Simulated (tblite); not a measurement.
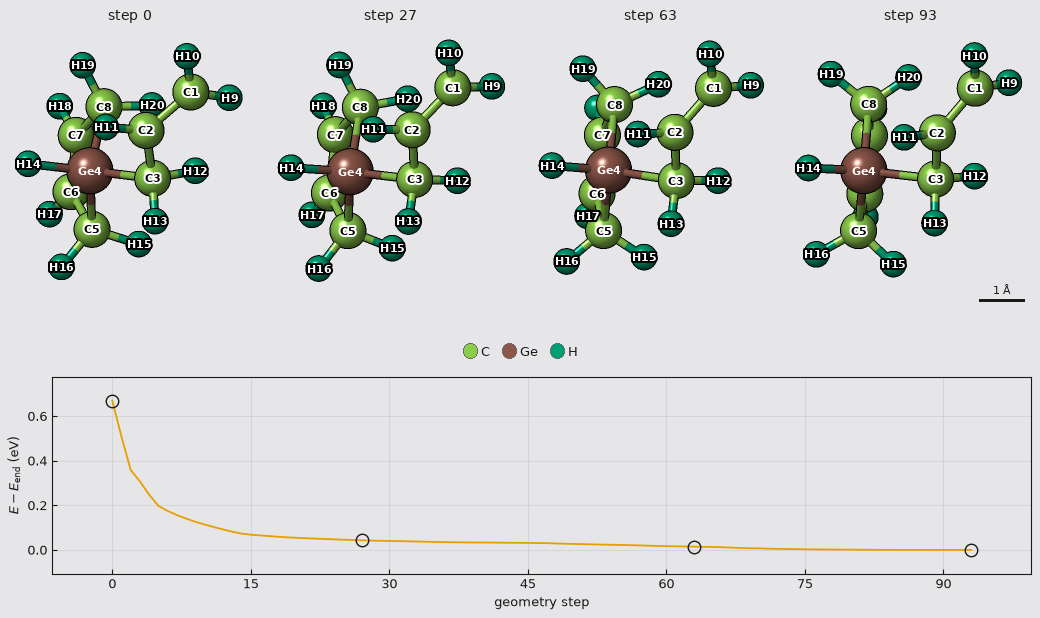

Frames of a relaxation of C₇H₁₂Ge, marked on the history of the run. The picture is a ball-and-stick view, seen from a free direction.

The calculation used GFN2-xTB geometry optimisation, gas phase (tblite 0.8.0). 

### Describe the path.

H20 moves most after the best rigid fit: 0.89 Å. Largest moves by element: H 0.89 Å, C 0.36 Å, Ge 0.16 Å. Near-neighbour distances that change, for instance: C3–Ge4 1.919 → 2.006 Å, Ge4–C5 1.942 → 1.996 Å, C6–H17 1.133 → 1.082 Å, C6–C7 1.276 → 1.323 Å. Among the angles between lasting bonds that change: H19–C8–H20 116.8° → 106.7°, Ge4–C8–H20 105.4° → 113.0°, C1–C2–C3 117.6° → 124.7°. Among other motions, torsion angles change about Ge4–C8 by about 35°, Ge4–C5 by about 35°, C7–C8 by about 30°. After 93 geometry steps the energy has fallen by 0.669 eV. The run took 1.4 s on 1 thread of Intel(R) Xeon(R) Processor, with other jobs on the host. From step 0 to 27: H9 moves most (0.28 Å), energy −0.626 eV. From step 27 to 63: H20 moves most (0.43 Å), energy −0.028 eV. From step 63 to 93: H17 moves most (0.40 Å), energy −0.015 eV.

```
step  E − E(0), eV
   0        0.0000
   1       -0.1625
   2       -0.3112
   3       -0.3628
   4       -0.4223
   5       -0.4719
   6       -0.4946
   7       -0.5131
   8       -0.5288
   9       -0.5433
  10       -0.5556
  14       -0.5961
  19       -0.6131
  23       -0.6204
  27       -0.6263
  32       -0.6308
  36       -0.6344
  41       -0.6365
  45       -0.6379
  49       -0.6416
  54       -0.6463
  58       -0.6503
  62       -0.6540
  67       -0.6590
  71       -0.6636
  76       -0.6671
  80       -0.6682
  84       -0.6691
  89       -0.6694
  93       -0.6695
```
